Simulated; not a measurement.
# C$_{2}$H$_{11}$N$_{3}$Si (SMILES CC[Si](N)(N)N): what the fields show

```xyz
17

C     1.2254   -1.7808    0.0460
C     0.6590   -0.6948   -0.8643
Si   -0.4166    0.5608    0.0208
N     0.6080    1.3166    1.1812
N    -1.1779    1.4666   -1.2304
N    -1.7280    0.0009    0.9735
H     0.4227   -2.3434    0.5307
H     1.8408   -2.4972   -0.5051
H     1.8413   -1.3533    0.8408
H     0.0594   -1.1449   -1.6631
H     1.4769   -0.1654   -1.3708
H     1.5577    1.5525    0.9441
H     0.2240    1.9819    1.8329
H    -0.6862    1.6499   -2.0896
H    -1.7970    2.2276   -1.0010
H    -2.5656   -0.3384    0.5318
H    -1.5629   -0.4390    1.8629
```

Geometry: PBE0-D4/def2-TZVP.

Level of theory: RKS PBE0-D4/def2-TZVPP.

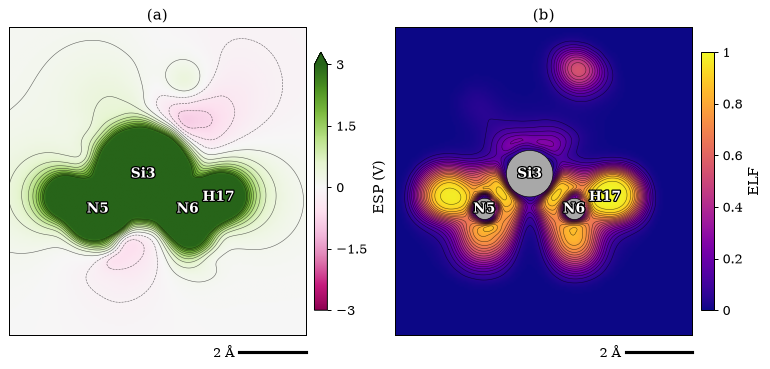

Figure 1. (a) electrostatic potential; (b) ELF on the plane of atoms N5, Si3 and N6. Grey discs cover the atomic cores in the ELF map.

> What do the fields say about this system?

The section cuts through Si, N and H sites.
Si–N (1.71 Å): the ELF peaks at about 0.90 between the atoms; a polar covalent bond.
N–H (1.01 Å): the ELF climbs to about 1 towards the hydrogen, as it does in any bond to H; a covalent bond by its length.
In this plane, outside the dense part of the molecule, the potential is most negative (−0.9 V) near H9, which lies off the plane.

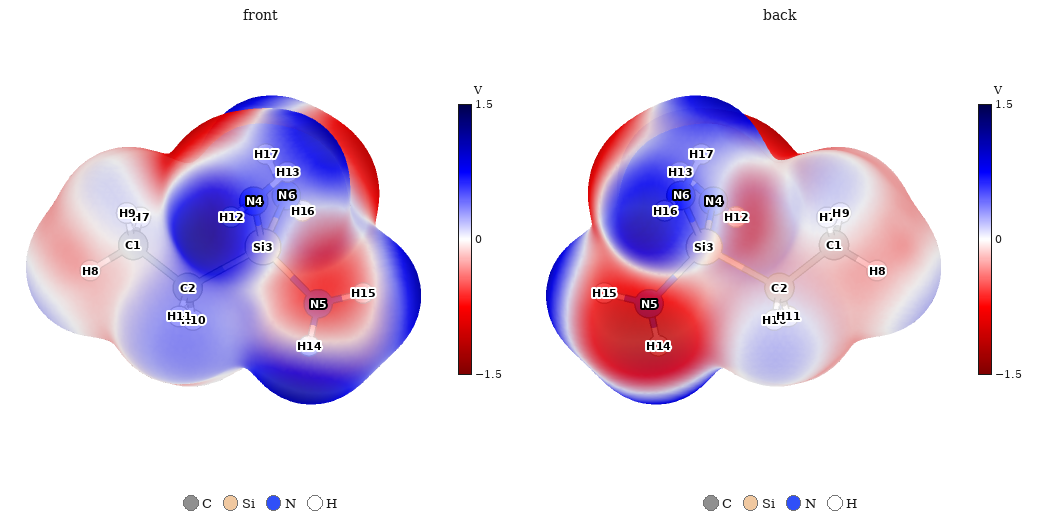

Figure 2. The molecular electrostatic potential painted on the density surface at 0.001 e/bohr³, seen from the front and from behind; the colour scale runs from red (negative) to blue (positive).

> Which sites attract a positive test charge, and which a negative one?

A positive charge is drawn to the negative regions and a negative charge to the positive ones. The most negative region (about −1.1 V) lies over N4 and N5, the most positive (about +1.1 V) over H12 and H14.

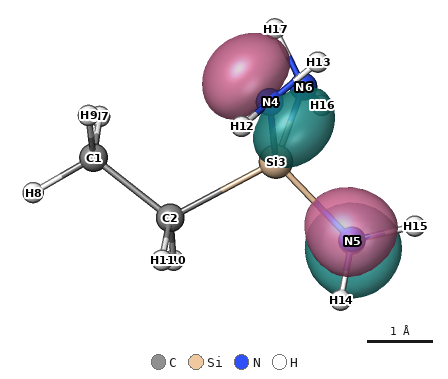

Figure 3. The HOMO at ±0.2 Å⁻³ᐟ² (teal and pink are the two phases), seen across its widest extent.

> What is the character of this orbital?

Its weight (Hirshfeld) is mainly on N4 (about 40 %) and N5 (about 40 %); largely a combination of lone pairs on N4 and N5. Its energy is −6.72 eV.

Timing: a run of the PBE0-D4/def2-TZVPP single point behind this (17 atoms in its input) took 3.1 s (wall time) on 8 threads of Arm Neoverse V1. Command: `dft run in.yaml --threads 8 --pin off --events-out ev --progress --plain --max-ram 18278MiB`. The host was shared with other jobs. The program was a development build.
